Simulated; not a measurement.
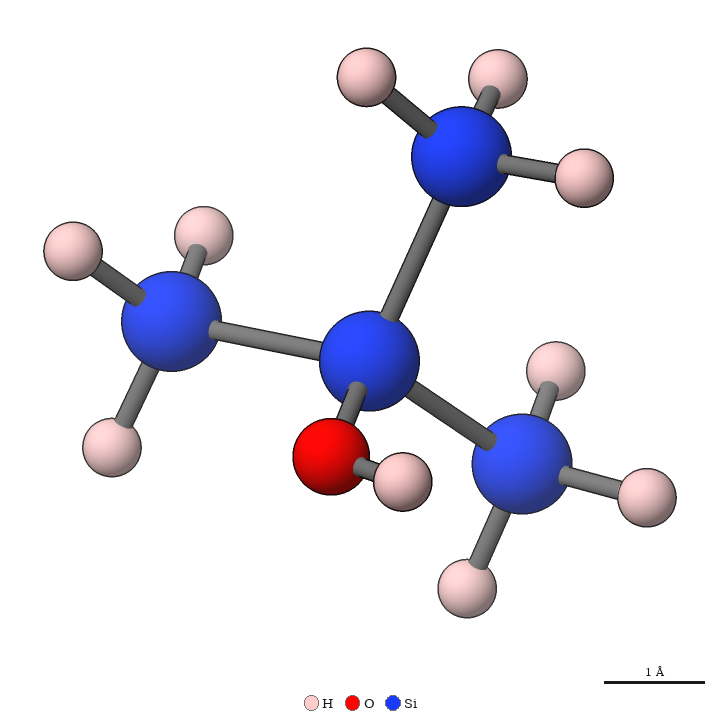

The picture shows a molecular structure as a ball-and-stick model. Every bond is drawn as one stick, whatever its order.

The computed structure is the end point of a PBE0-D4/def2-TZVP optimisation.

What does the picture show?

Formula H₁₀OSi₄. This geometry has Cs symmetry. Coordination: 1 O bent; 4 Si tetrahedral.

More results for the same structure follow; atom numbers are the same in all pictures, views and colours differ.

### Shape

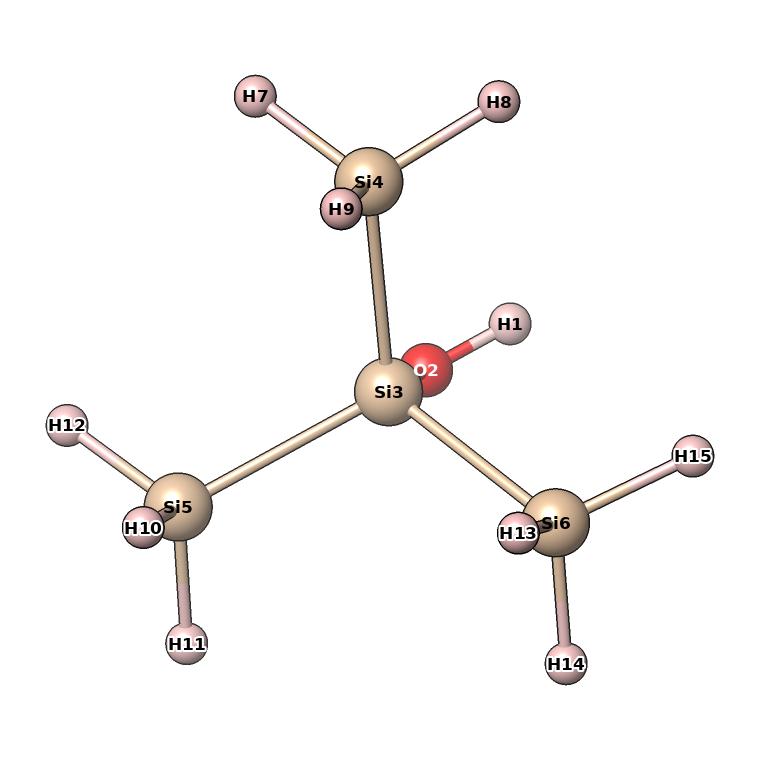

O2 lies behind Si3. The molecule seen a little off the Si3–O2 bond, Si3 in front. Depth is shown by fading: the farther an atom, the more it takes the colour of the background.

Question: What is the torsion angle Si4–Si3–O2–H1? The sign is positive where the front bond must turn clockwise to cover the back bond.

Answer: 60°, synclinal (gauche).

### Electronic properties

Method: RKS PBE0-D4/def2-TZVPP.

Question: Give the HOMO–LUMO gap at this level.

Answer: 6.42 eV.

Question: What is the dispersion correction?

Answer: −35.2 kJ/mol.

Question: Estimate the HOMO energy (Kohn–Sham orbital).

Answer: −7.46 eV.

### Vibrations

Harmonic vibrations computed with RKS PBE0-D4/def2-TZVP at a stationary point of the same level.

Question: How many vibrational modes are there, and where do they lie?

Answer: 39 modes: 71, 80, 83, 96, 97, 107, 167, 171, 220, 334, 405, 412, 439, 508, 511, 541, 561, 563, 810, 852, 853, 885, 904, 926, 933, 933, 936, 937, 947, 2198, 2202, 2210, 2212, 2216, 2219, 2220, 2224, 2226, 3907 cm⁻¹.

### Dipole moment

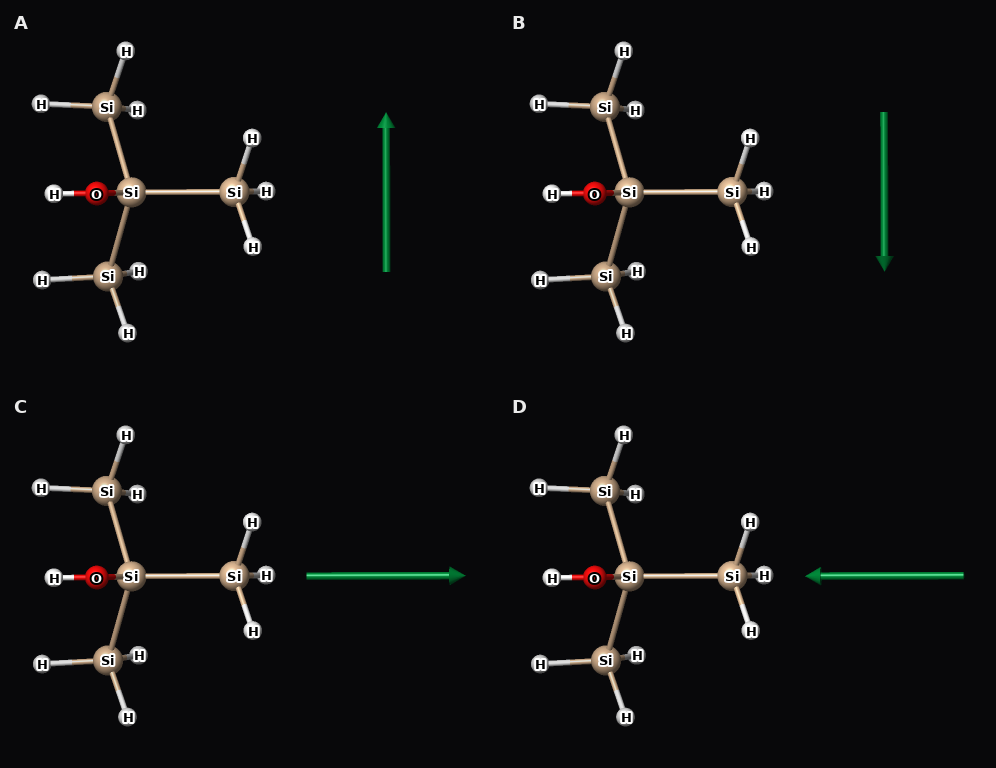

The same molecule four times, each with an arrow. Properties computed with RKS PBE0-D4/def2-TZVP.

Question: Which arrow points along the dipole moment, from the negative to the positive end?

Answer: D. The dipole moment is 1.10 D.

### Charges

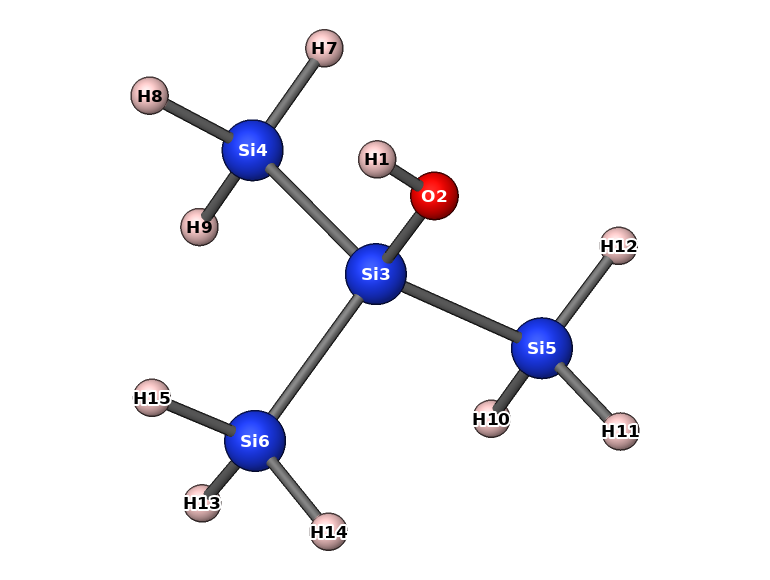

The questions are on Mulliken charges. Level of theory: RKS PBE0-D4/def2-TZVP.

Question: Which atom carries the highest charge (most positive or least negative)?

Answer: Si3 (0.33 e).

Question: And the lowest?

Answer: O2 (−0.52 e).

Give the Mulliken charges atom by atom.

```
atom  value (e)
  H1       0.32
  O2      −0.52
 Si3       0.33
 Si4      −0.04
 Si5       0.00
 Si6      −0.04
  H7       0.00
  H8      −0.01
  H9       0.00
 H10      −0.01
 H11       0.00
 H12       0.00
 H13       0.00
 H14       0.00
 H15      −0.01
```

Mulliken values depend strongly on the basis set and can even reverse the polarity of a bond.

Wall-clock times with 15 atoms in the input: PBE0-D4/def2-TZVPP, 3.5 s; PBE0-D4/def2-TZVP relaxation, 28 s; PBE0-D4/def2-TZVP vibrational analysis, 3 min. They ran on one NVIDIA H100 GPU, with 4 threads of AMD EPYC 7R13. Launch command: `dft run in.yaml --threads 4 --pin off --events-out ev --progress --plain --max-ram 63488MiB --backend cuda --devices 0, --max-vram 37GiB`. This isn't a like-for-like benchmark. The hosts and some GPUs were shared, so the times are rough. The program was a development build.
